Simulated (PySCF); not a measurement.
# CH₆OSi: core binding energies at several levels of theory

How much do the core binding energies of CH₆OSi (`C[SiH2]O`) depend on the level of theory, and what does each level cost?

Programs: PySCF 2.14.0, with density-fitted response routines of our own. Each step states its level of theory. These are calculated values for one molecule in the gas phase, unless marked as measured. Atoms are numbered from 0 throughout.

### 1 Starting geometry

9 atoms, charge 0, multiplicity 1; geometry from: GFN2-xTB. The atoms were then displaced at random by about 0.01 Å, so the start is not that level's minimum.

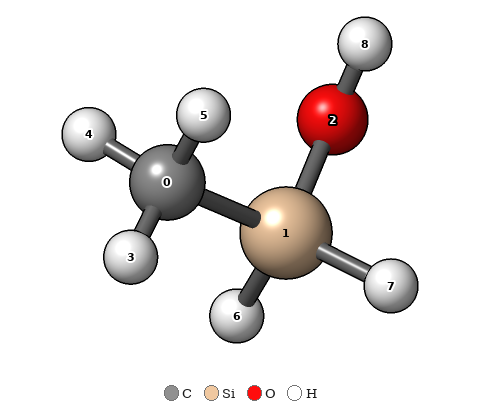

The starting geometry (carbon grey, silicon light orange, oxygen red, hydrogen white), atoms numbered.

### 2 Relaxing the molecule at PBE0-D3(BJ)/def2-SVP

What the job is given:

```
{"job": {"xc": "PBE0", "basis": "def2-SVP", "d3": "d3bj", "grid": 1, "shake": 0.01, "kind": "geom"}, "charge": 0, "multiplicity": 1}
C     -1.149670    -0.072470    -0.015180
Si     0.685200    -0.422400     0.050740
O      1.558360     0.862500    -0.423980
H     -1.720600    -0.931680     0.200720
H     -1.470230     0.292870    -1.016310
H     -1.464160     0.723910     0.693890
H      1.105650    -1.416380    -0.928770
H      1.056500    -0.789830     1.421920
H      1.456740     1.736330    -0.016750
```

Started as:

```
OMP_NUM_THREADS=1 python probes_run.py task.json out
```

The driver reads the jobs from task.json and runs them one after another.

The program printed:

```text
step   0  E = -406.03677918  max force = 0.036664
step   1  E = -406.04162585  max force = 0.008529
step   2  E = -406.04200936  max force = 0.002196
step   3  E = -406.04208177  max force = 0.001216
step   4  E = -406.04209813  max force = 0.000486
step   5  E = -406.04210204  max force = 0.000218
optimisation converged
```

Wall time 9.3 s (1 thread of Arm Neoverse V2, shared host); peak memory 0.33 GiB.

Relaxation path:

```csv
step,energy from step 0 (eV),largest force component (eV/Å)
0,0.0000,1.8853
1,-0.1319,0.4386
2,-0.1423,0.1129
3,-0.1443,0.0625
4,-0.1447,0.0250
5,-0.1448,0.0112
```

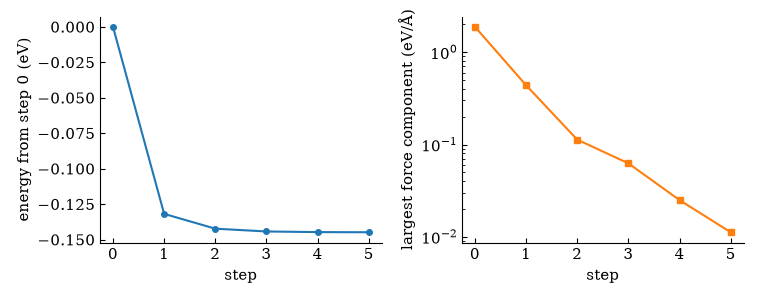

Energy and largest force along the relaxation.

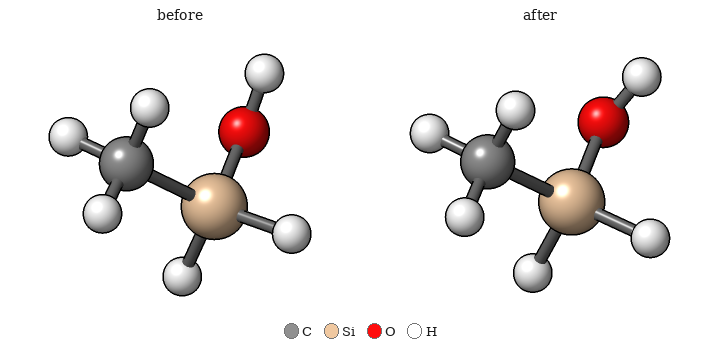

The geometry before (left) and after (right).

Distances of close pairs at the start and the end, largest changes first:

```csv
bond,before (Å),after (Å),change (Å)
C0–H3,1.054,1.102,+0.048
Si1–O2,1.624,1.670,+0.046
Si1–H7,1.467,1.500,+0.033
Si1–H6,1.457,1.490,+0.032
C0–H4,1.113,1.101,-0.012
C0–H5,1.112,1.101,-0.010
O2–H8,0.969,0.961,-0.009
C0–Si1,1.869,1.872,+0.003
```

The final coordinates are the input of the step that follows.

```csv
at the end point,value
point group (found at 0.08 Å tolerance),C1
"rotational constants (GHz, main isotopes)","19.489, 6.394, 5.345"
dipole moment (D),1.71
```

### 3 Core holes by ΔSCF: SCAN, X2C

What the job is given:

```
{"job": {"kind": "xps"}, "charge": 0, "multiplicity": 1}
C     -1.174874    -0.062621     0.003598
Si     0.671135    -0.371116    -0.033407
O      1.534470     0.990299    -0.469980
H     -1.716381    -0.997230     0.221517
H     -1.524824     0.318200    -0.968371
H     -1.447035     0.672218     0.777624
H      1.000895    -1.394901    -1.064316
H      1.111241    -0.862648     1.314117
H      1.603021     1.688955     0.185908
```

With the program's defaults for keys left out, this is: delta-SCF UKS SCAN, pcX-2 on the ionised atom, pcseg-1 elsewhere, spin-free X2C.

The program printed:

```text
ground state, core basis on atom 0 (C), 107 functions
  cycle   1  E = -406.90320730  |g| = 7.55e-01
  cycle   2  E = -406.65983009  |g| = 1.33e+00
  cycle   3  E = -407.01350689  |g| = 1.55e-01
  cycle   4  E = -407.01858136  |g| = 5.43e-02
  cycle   5  E = -407.01930022  |g| = 7.58e-03
  cycle   6  E = -407.01932063  |g| = 1.63e-03
  cycle   7  E = -407.01931932  |g| = 4.00e-04
  E(ground) = -407.05573284 Eh
hole in C 1s of atom 0
  cycle   1  E = -395.78868175  |g| = 1.50e+00
  cycle   2  E = -395.26406836  |g| = 1.71e+00
  cycle   3  E = -396.30603623  |g| = 3.37e-01
  cycle   4  E = -396.32718749  |g| = 2.47e-01
  cycle   5  E = -396.34987343  |g| = 4.44e-02
  cycle   6  E = -396.35058042  |g| = 5.23e-03
  cycle   7  E = -396.35059673  |g| = 2.52e-03
  cycle   8  E = -396.35060154  |g| = 7.92e-04
  cycle   9  E = -396.35060225  |g| = 3.50e-04
  E(ion) = -396.38565559 Eh   <S^2> = 0.7667   hole on atom = 1.000   binding energy = 290.348 eV
ground state, core basis on atom 1 (Si), 118 functions
  cycle   1  E = -407.12124332  |g| = 2.89e-01
  cycle   2  E = -407.12133202  |g| = 4.77e-02
  cycle   3  E = -407.12136089  |g| = 3.58e-02
  cycle   4  E = -407.12158244  |g| = 6.82e-03
  cycle   5  E = -407.12159555  |g| = 1.41e-03
  cycle   6  E = -407.12159588  |g| = 3.33e-04
  E(ground) = -407.11612673 Eh
hole in Si 1s of atom 1
  cycle   1  E = -338.18805899  |g| = 4.35e+00
  cycle   2  E = -338.43587582  |g| = 2.08e+00
  cycle   3  E = -338.95316830  |g| = 7.57e-01
  cycle   4  E = -339.17393885  |g| = 3.90e-01
  cycle   5  E = -339.22462369  |g| = 1.32e-01
  cycle   6  E = -339.23246057  |g| = 2.71e-02
  cycle   7  E = -339.23269416  |g| = 1.50e-02
  cycle   8  E = -339.23281931  |g| = 2.62e-03
  cycle   9  E = -339.23282303  |g| = 3.99e-04
  E(ion) = -339.23518839 Eh   <S^2> = 0.7521   hole on atom = 1.000   binding energy = 1847.134 eV
hole in Si 2p of atom 1
  cycle   1  E = -402.84882043  |g| = 1.23e+00
  cycle   2  E = -402.79134677  |g| = 1.05e+00
  cycle   3  E = -403.11840327  |g| = 3.06e-01
  cycle   4  E = -403.15353599  |g| = 1.37e-01
  cycle   5  E = -403.15974732  |g| = 4.09e-02
  cycle   6  E = -403.16052311  |g| = 1.12e-02
  cycle   7  E = -403.16058387  |g| = 4.16e-03
  cycle   8  E = -403.16059326  |g| = 4.28e-04
  E(ion) = -403.16642113 Eh   <S^2> = 0.7515   hole on atom = 1.002   binding energy = 107.477 eV
  2p3/2 = 107.233 eV   2p1/2 = 107.858 eV
ground state, core basis on atom 2 (O), 107 functions
  cycle   1  E = -407.05176859  |g| = 9.85e-02
  cycle   2  E = -407.05136755  |g| = 6.23e-02
  cycle   3  E = -407.05151468  |g| = 5.73e-02
  cycle   4  E = -407.05207021  |g| = 5.07e-03
  cycle   5  E = -407.05207765  |g| = 3.68e-04
  E(ground) = -407.08558950 Eh
hole in O 1s of atom 2
  cycle   1  E = -386.45310834  |g| = 2.22e+00
  cycle   2  E = -386.15013129  |g| = 2.11e+00
  cycle   3  E = -387.22947138  |g| = 3.42e-01
  cycle   4  E = -387.25616892  |g| = 9.98e-02
  cycle   5  E = -387.26089695  |g| = 3.98e-02
  cycle   6  E = -387.26177548  |g| = 6.76e-03
  cycle   7  E = -387.26179753  |g| = 1.66e-03
  cycle   8  E = -387.26180111  |g| = 5.99e-04
  cycle   9  E = -387.26180082  |g| = 1.69e-04
  E(ion) = -387.29550946 Eh   <S^2> = 0.7616   hole on atom = 1.000   binding energy = 538.516 eV
```

Wall time 11 s (1 thread of Arm Neoverse V2, shared host); peak memory 0.36 GiB.

Binding energies by hole, beside the orbital energy of the ground state; the difference holds orbital relaxation and, for a density functional, its self-interaction error:

```csv
hole,stands for,environment,ΔSCF (eV; 2p as the shell's mean),−ε (eV),⟨S²⟩
C1s on C0,C0,methyl carbon bonded to Si,290.35,273.2,0.767
Si1s on Si1,Si1,"silicon bonded to C, O, 2 H",1847.13,1793.6,0.752
Si2p on Si1,Si1,"silicon bonded to C, O, 2 H",107.44,96.3,0.752
O1s on O2,O2,"oxygen bonded to Si, H",538.52,516.5,0.762
```

With the spin-orbit splitting: Si1 2p3/2 107.23, 2p1/2 107.86 eV. The table gives each 2p level as the mean over the whole 2p shell (two parts 2p3/2, one part 2p1/2), which differs a little from the single hole in the log.

### 4 X-ray photoelectron lines: B3LYP, X2C

The job, as its differences from that of step 3:

```diff
@@ -1,2 +1,2 @@
-{"job": {"kind": "xps"}, "charge": 0, "multiplicity": 1}
+{"job": {"kind": "xps", "xc": "B3LYP"}, "charge": 0, "multiplicity": 1}
 C     -1.174874    -0.062621     0.003598
```

With the program's defaults for keys left out, this is: delta-SCF UKS B3LYP, pcX-2 on the ionised atom, pcseg-1 elsewhere, spin-free X2C.

The program printed:

```text
ground state, core basis on atom 0 (C), 107 functions
  cycle   1  E = -406.99313607  |g| = 7.48e-01
  cycle   2  E = -406.80551069  |g| = 1.23e+00
  cycle   3  E = -407.10058090  |g| = 1.17e-01
  cycle   4  E = -407.10327011  |g| = 4.51e-02
  cycle   5  E = -407.10375686  |g| = 4.98e-03
  cycle   6  E = -407.10376379  |g| = 6.78e-04
  cycle   7  E = -407.10376364  |g| = 1.46e-04
  E(ground) = -407.10377317 Eh
hole in C 1s of atom 0
  cycle   1  E = -395.87588783  |g| = 1.51e+00
  cycle   2  E = -395.45976568  |g| = 1.66e+00
  cycle   3  E = -396.40228580  |g| = 2.66e-01
  cycle   4  E = -396.42090079  |g| = 1.60e-01
  cycle   5  E = -396.43022797  |g| = 2.46e-02
  cycle   6  E = -396.43047691  |g| = 2.64e-03
  cycle   7  E = -396.43048318  |g| = 9.83e-04
  cycle   8  E = -396.43048469  |g| = 3.95e-04
  E(ion) = -396.43043132 Eh   <S^2> = 0.7595   hole on atom = 1.000   binding energy = 290.436 eV
ground state, core basis on atom 1 (Si), 118 functions
  cycle   1  E = -407.17822868  |g| = 1.67e-01
  cycle   2  E = -407.17839176  |g| = 4.17e-02
  cycle   3  E = -407.17850506  |g| = 2.07e-02
  cycle   4  E = -407.17856371  |g| = 4.21e-03
  cycle   5  E = -407.17856855  |g| = 9.46e-04
  cycle   6  E = -407.17856822  |g| = 1.28e-04
  E(ground) = -407.17847396 Eh
hole in Si 1s of atom 1
  cycle   1  E = -338.28178624  |g| = 4.39e+00
  cycle   2  E = -338.67012283  |g| = 1.98e+00
  cycle   3  E = -339.16740898  |g| = 6.32e-01
  cycle   4  E = -339.30172948  |g| = 3.34e-01
  cycle   5  E = -339.34115773  |g| = 9.34e-02
  cycle   6  E = -339.34508251  |g| = 1.35e-02
  cycle   7  E = -339.34515632  |g| = 6.22e-03
  cycle   8  E = -339.34517667  |g| = 4.59e-04
  cycle   9  E = -339.34517702  |g| = 1.10e-04
  E(ion) = -339.34511071 Eh   <S^2> = 0.7517   hole on atom = 1.000   binding energy = 1845.840 eV
hole in Si 2p of atom 1
  cycle   1  E = -402.91251153  |g| = 1.23e+00
  cycle   2  E = -402.94106336  |g| = 9.67e-01
  cycle   3  E = -403.20512888  |g| = 2.32e-01
  cycle   4  E = -403.22396236  |g| = 1.08e-01
  cycle   5  E = -403.22786389  |g| = 2.73e-02
  cycle   6  E = -403.22821591  |g| = 6.03e-03
  cycle   7  E = -403.22823530  |g| = 8.29e-04
  cycle   8  E = -403.22823566  |g| = 2.25e-04
  E(ion) = -403.22816948 Eh   <S^2> = 0.7517   hole on atom = 1.002   binding energy = 107.493 eV
  2p3/2 = 107.254 eV   2p1/2 = 107.874 eV
ground state, core basis on atom 2 (O), 107 functions
  cycle   1  E = -407.13505070  |g| = 6.79e-02
  cycle   2  E = -407.13499580  |g| = 3.25e-02
  cycle   3  E = -407.13501267  |g| = 3.25e-02
  cycle   4  E = -407.13518720  |g| = 3.27e-03
  cycle   5  E = -407.13518997  |g| = 1.83e-04
  E(ground) = -407.13513727 Eh
hole in O 1s of atom 2
  cycle   1  E = -386.54999075  |g| = 2.23e+00
  cycle   2  E = -386.32528956  |g| = 2.08e+00
  cycle   3  E = -387.33146456  |g| = 2.77e-01
  cycle   4  E = -387.35001582  |g| = 6.65e-02
  cycle   5  E = -387.35199037  |g| = 2.25e-02
  cycle   6  E = -387.35225520  |g| = 2.79e-03
  cycle   7  E = -387.35225924  |g| = 5.92e-04
  cycle   8  E = -387.35225957  |g| = 2.16e-04
  E(ion) = -387.35219174 Eh   <S^2> = 0.7566   hole on atom = 1.000   binding energy = 538.321 eV
```

Wall time 11 s (1 thread of Arm Neoverse V2, shared host); peak memory 0.42 GiB.

Binding energies by hole, beside the orbital energy of the ground state; the difference holds orbital relaxation and, for a density functional, its self-interaction error:

| hole | stands for | environment | ΔSCF (eV; 2p as the shell's mean) | −ε (eV) | ⟨S²⟩ |
| --- | --- | --- | --- | --- | --- |
| C1s on C0 | C0 | methyl carbon bonded to Si | 290.44 | 276.6 | 0.760 |
| Si1s on Si1 | Si1 | silicon bonded to C, O, 2 H | 1845.84 | 1803.1 | 0.752 |
| Si2p on Si1 | Si1 | silicon bonded to C, O, 2 H | 107.46 | 99.0 | 0.752 |
| O1s on O2 | O2 | oxygen bonded to Si, H | 538.32 | 520.8 | 0.757 |

With the spin-orbit splitting: Si1 2p3/2 107.25, 2p1/2 107.87 eV. The table gives each 2p level as the mean over the whole 2p shell (two parts 2p3/2, one part 2p1/2), which differs a little from the single hole in the log.

### 5 X-ray photoelectron lines: PBE0, X2C

The job, as its differences from that of step 4:

```diff
@@ -1,2 +1,2 @@
-{"job": {"kind": "xps", "xc": "B3LYP"}, "charge": 0, "multiplicity": 1}
+{"job": {"kind": "xps", "xc": "PBE0"}, "charge": 0, "multiplicity": 1}
 C     -1.174874    -0.062621     0.003598
```

Method: delta-SCF UKS PBE0, pcX-2 on the ionised atom, pcseg-1 elsewhere, spin-free X2C.

The program printed:

```text
ground state, core basis on atom 0 (C), 107 functions
  cycle   1  E = -406.72605782  |g| = 6.76e-01
  cycle   2  E = -406.61318554  |g| = 1.02e+00
  cycle   3  E = -406.81443524  |g| = 9.01e-02
  cycle   4  E = -406.81602272  |g| = 3.37e-02
  cycle   5  E = -406.81629480  |g| = 3.66e-03
  cycle   6  E = -406.81629940  |g| = 4.55e-04
  E(ground) = -406.81639364 Eh
hole in C 1s of atom 0
  cycle   1  E = -395.60854574  |g| = 1.51e+00
  cycle   2  E = -395.31940170  |g| = 1.54e+00
  cycle   3  E = -396.13786653  |g| = 2.50e-01
  cycle   4  E = -396.15637983  |g| = 1.31e-01
  cycle   5  E = -396.16272883  |g| = 2.13e-02
  cycle   6  E = -396.16292124  |g| = 2.62e-03
  cycle   7  E = -396.16292983  |g| = 1.08e-03
  cycle   8  E = -396.16293154  |g| = 3.95e-04
  E(ion) = -396.16296288 Eh   <S^2> = 0.7625   hole on atom = 1.000   binding energy = 289.895 eV
ground state, core basis on atom 1 (Si), 118 functions
  cycle   1  E = -406.89025992  |g| = 2.10e-01
  cycle   2  E = -406.89038555  |g| = 3.28e-02
  cycle   3  E = -406.89043125  |g| = 2.23e-02
  cycle   4  E = -406.89051702  |g| = 5.00e-03
  cycle   5  E = -406.89052184  |g| = 7.36e-04
  cycle   6  E = -406.89052206  |g| = 1.53e-04
  E(ground) = -406.89049242 Eh
hole in Si 1s of atom 1
  cycle   1  E = -338.02602346  |g| = 4.38e+00
  cycle   2  E = -338.51715942  |g| = 1.85e+00
  cycle   3  E = -338.95382039  |g| = 5.55e-01
  cycle   4  E = -339.05853057  |g| = 2.81e-01
  cycle   5  E = -339.08698447  |g| = 7.42e-02
  cycle   6  E = -339.08944833  |g| = 9.90e-03
  cycle   7  E = -339.08948905  |g| = 4.41e-03
  cycle   8  E = -339.08949967  |g| = 3.63e-04
  E(ion) = -339.08948794 Eh   <S^2> = 0.7518   hole on atom = 1.000   binding energy = 1844.959 eV
hole in Si 2p of atom 1
  cycle   1  E = -402.63859235  |g| = 1.22e+00
  cycle   2  E = -402.71104519  |g| = 8.92e-01
  cycle   3  E = -402.93500799  |g| = 2.08e-01
  cycle   4  E = -402.95045935  |g| = 9.18e-02
  cycle   5  E = -402.95332783  |g| = 2.33e-02
  cycle   6  E = -402.95358416  |g| = 4.64e-03
  cycle   7  E = -402.95359602  |g| = 8.59e-04
  cycle   8  E = -402.95359611  |g| = 2.40e-04
  E(ion) = -402.95358513 Eh   <S^2> = 0.7521   hole on atom = 1.002   binding energy = 107.129 eV
  2p3/2 = 106.891 eV   2p1/2 = 107.508 eV
ground state, core basis on atom 2 (O), 107 functions
  cycle   1  E = -406.84796601  |g| = 9.05e-02
  cycle   2  E = -406.84792529  |g| = 2.93e-02
  cycle   3  E = -406.84786630  |g| = 3.55e-02
  cycle   4  E = -406.84807752  |g| = 2.13e-03
  cycle   5  E = -406.84807789  |g| = 1.46e-04
  E(ground) = -406.84807753 Eh
hole in O 1s of atom 2
  cycle   1  E = -386.27935214  |g| = 2.23e+00
  cycle   2  E = -386.16638868  |g| = 1.97e+00
  cycle   3  E = -387.06753758  |g| = 2.54e-01
  cycle   4  E = -387.08355364  |g| = 5.49e-02
  cycle   5  E = -387.08488228  |g| = 1.83e-02
  cycle   6  E = -387.08505687  |g| = 2.51e-03
  cycle   7  E = -387.08506050  |g| = 6.47e-04
  cycle   8  E = -387.08506078  |g| = 1.99e-04
  E(ion) = -387.08502213 Eh   <S^2> = 0.7578   hole on atom = 1.000   binding energy = 537.780 eV
```

Run time: 10 s. Hardware: 1 thread of Arm Neoverse V2, shared host; peak memory 0.44 GiB.

Binding energies by hole, beside the orbital energy of the ground state; the difference holds orbital relaxation and, for a density functional, its self-interaction error:

```
       hole  stands for                  environment  ΔSCF (eV; 2p as the shell's mean)  −ε (eV)   ⟨S²⟩
  C1s on C0          C0   methyl carbon bonded to Si                             289.89    278.0  0.762
Si1s on Si1         Si1  silicon bonded to C, O, 2 H                            1844.96   1806.9  0.752
Si2p on Si1         Si1  silicon bonded to C, O, 2 H                             107.10     99.7  0.752
  O1s on O2          O2       oxygen bonded to Si, H                             537.78    522.9  0.758
```

With the spin-orbit splitting: Si1 2p3/2 106.89, 2p1/2 107.51 eV. The table gives each 2p level as the mean over the whole 2p shell (two parts 2p3/2, one part 2p1/2), which differs a little from the single hole in the log.

### 6 Core-electron binding energies: PBE, X2C

The job, as its differences from that of step 5:

```diff
@@ -1,2 +1,2 @@
-{"job": {"kind": "xps", "xc": "PBE0"}, "charge": 0, "multiplicity": 1}
+{"job": {"kind": "xps", "xc": "PBE"}, "charge": 0, "multiplicity": 1}
 C     -1.174874    -0.062621     0.003598
```

With the program's defaults for keys left out, this is: delta-SCF UKS PBE, pcX-2 on the ionised atom, pcseg-1 elsewhere, spin-free X2C.

The program printed:

```text
ground state, core basis on atom 0 (C), 107 functions
  cycle   1  E = -406.63788173  |g| = 8.31e-01
  cycle   2  E = -406.14470030  |g| = 1.73e+00
  cycle   3  E = -406.76750327  |g| = 2.21e-01
  cycle   4  E = -406.77781562  |g| = 8.87e-02
  cycle   5  E = -406.77966693  |g| = 1.34e-02
  cycle   6  E = -406.77972971  |g| = 2.49e-03
  cycle   7  E = -406.77973238  |g| = 4.94e-04
  E(ground) = -406.77981136 Eh
hole in C 1s of atom 0
  cycle   1  E = -395.58369989  |g| = 1.52e+00
  cycle   2  E = -394.75443990  |g| = 1.94e+00
  cycle   3  E = -396.07911191  |g| = 3.84e-01
  cycle   4  E = -396.09004053  |g| = 3.58e-01
  cycle   5  E = -396.13886805  |g| = 4.90e-02
  cycle   6  E = -396.13991289  |g| = 6.22e-03
  cycle   7  E = -396.13993194  |g| = 1.89e-03
  cycle   8  E = -396.13993440  |g| = 3.55e-04
  E(ion) = -396.13993068 Eh   <S^2> = 0.7603   hole on atom = 1.000   binding energy = 289.526 eV
ground state, core basis on atom 1 (Si), 118 functions
  cycle   1  E = -406.85381803  |g| = 2.69e-01
  cycle   2  E = -406.85385827  |g| = 5.17e-02
  cycle   3  E = -406.85385705  |g| = 4.27e-02
  cycle   4  E = -406.85414907  |g| = 1.36e-02
  cycle   5  E = -406.85418527  |g| = 2.30e-03
  cycle   6  E = -406.85418691  |g| = 4.17e-04
  E(ground) = -406.85412317 Eh
hole in Si 1s of atom 1
  cycle   1  E = -338.02372115  |g| = 4.42e+00
  cycle   2  E = -338.03129743  |g| = 2.32e+00
  cycle   3  E = -338.66228772  |g| = 9.40e-01
  cycle   4  E = -338.98200261  |g| = 5.39e-01
  cycle   5  E = -339.07568891  |g| = 2.06e-01
  cycle   6  E = -339.09570633  |g| = 4.02e-02
  cycle   7  E = -339.09633036  |g| = 1.93e-02
  cycle   8  E = -339.09653642  |g| = 2.06e-03
  cycle   9  E = -339.09653789  |g| = 4.64e-04
  E(ion) = -339.09650130 Eh   <S^2> = 0.7514   hole on atom = 1.000   binding energy = 1843.779 eV
hole in Si 2p of atom 1
  cycle   1  E = -402.61191229  |g| = 1.23e+00
  cycle   2  E = -402.43399150  |g| = 1.21e+00
  cycle   3  E = -402.86883100  |g| = 3.68e-01
  cycle   4  E = -402.91807113  |g| = 1.76e-01
  cycle   5  E = -402.92839567  |g| = 5.35e-02
  cycle   6  E = -402.92976615  |g| = 1.68e-02
  cycle   7  E = -402.92991647  |g| = 1.78e-03
  cycle   8  E = -402.92991788  |g| = 4.74e-04
  E(ion) = -402.92988089 Eh   <S^2> = 0.7514   hole on atom = 1.002   binding energy = 106.784 eV
  2p3/2 = 106.536 eV   2p1/2 = 107.161 eV
ground state, core basis on atom 2 (O), 107 functions
  cycle   1  E = -406.81076126  |g| = 1.13e-01
  cycle   2  E = -406.81051583  |g| = 4.70e-02
  cycle   3  E = -406.81007509  |g| = 7.03e-02
  cycle   4  E = -406.81093632  |g| = 7.17e-03
  cycle   5  E = -406.81095062  |g| = 4.78e-04
  E(ground) = -406.81093662 Eh
hole in O 1s of atom 2
  cycle   1  E = -386.25028463  |g| = 2.24e+00
  cycle   2  E = -385.64956960  |g| = 2.36e+00
  cycle   3  E = -387.00851513  |g| = 3.90e-01
  cycle   4  E = -387.04289927  |g| = 1.66e-01
  cycle   5  E = -387.05651459  |g| = 5.18e-02
  cycle   6  E = -387.05787795  |g| = 7.54e-03
  cycle   7  E = -387.05790864  |g| = 1.72e-03
  cycle   8  E = -387.05791050  |g| = 2.99e-04
  E(ion) = -387.05785483 Eh   <S^2> = 0.7563   hole on atom = 1.000   binding energy = 537.509 eV
```

Wall time 6.7 s (1 thread of Arm Neoverse V2, shared host); peak memory 0.44 GiB.

The holes in one table. −ε is the ground-state orbital energy:

```
       hole  stands for                  environment  ΔSCF (eV; 2p as the shell's mean)  −ε (eV)   ⟨S²⟩
  C1s on C0          C0   methyl carbon bonded to Si                             289.53    268.8  0.760
Si1s on Si1         Si1  silicon bonded to C, O, 2 H                            1843.78   1783.7  0.751
Si2p on Si1         Si1  silicon bonded to C, O, 2 H                             106.74     94.2  0.751
  O1s on O2          O2       oxygen bonded to Si, H                             537.51    510.5  0.756
```

With the spin-orbit splitting: Si1 2p3/2 106.54, 2p1/2 107.16 eV. The table gives each 2p level as the mean over the whole 2p shell (two parts 2p3/2, one part 2p1/2), which differs a little from the single hole in the log.

(Part 1 of 2 ends here.)
